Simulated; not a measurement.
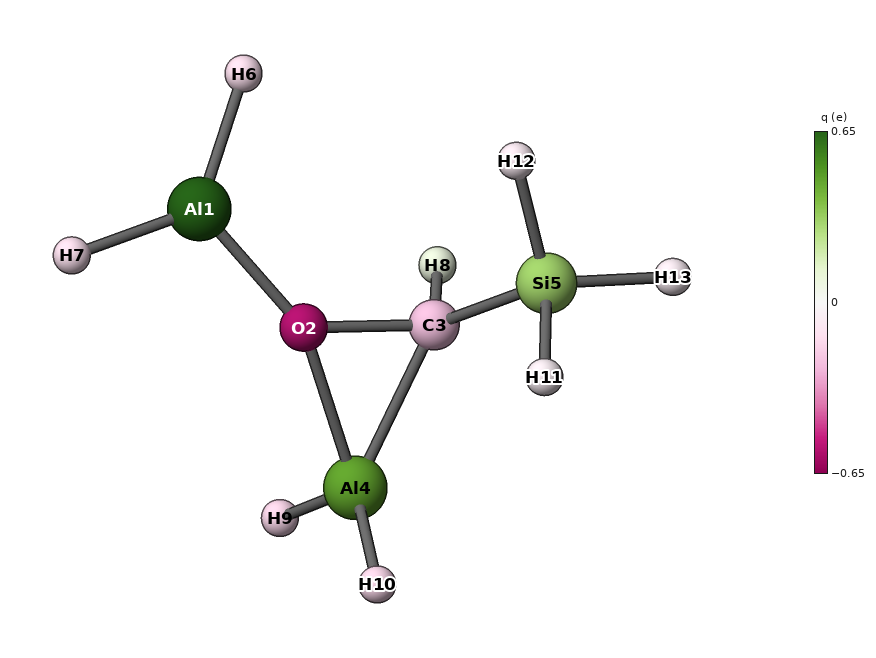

Atoms are coloured by their Mulliken charges. The computed structure is the end point of a PBE-D4/def2-SVP optimisation. No frequency run is at hand to confirm it as a minimum. Method: RKS PBE-D4/def2-SVP.

List the Mulliken charges.

| atom | value (e) |
| --- | --- |
| Al1 | 0.65 |
| O2 | −0.55 |
| C3 | −0.22 |
| Al4 | 0.46 |
| Si5 | 0.31 |
| H6 | −0.12 |
| H7 | −0.12 |
| H8 | 0.08 |
| H9 | −0.15 |
| H10 | −0.15 |
| H11 | −0.05 |
| H12 | −0.07 |
| H13 | −0.06 |

Mulliken values depend strongly on the basis set and can even reverse the polarity of a bond.

Cost: a run of the calculation behind this (13 atoms in its input) took 36 s of wall time on 4 threads of Arm Neoverse V2. The host was shared, so the time is rough. The program was a development build.
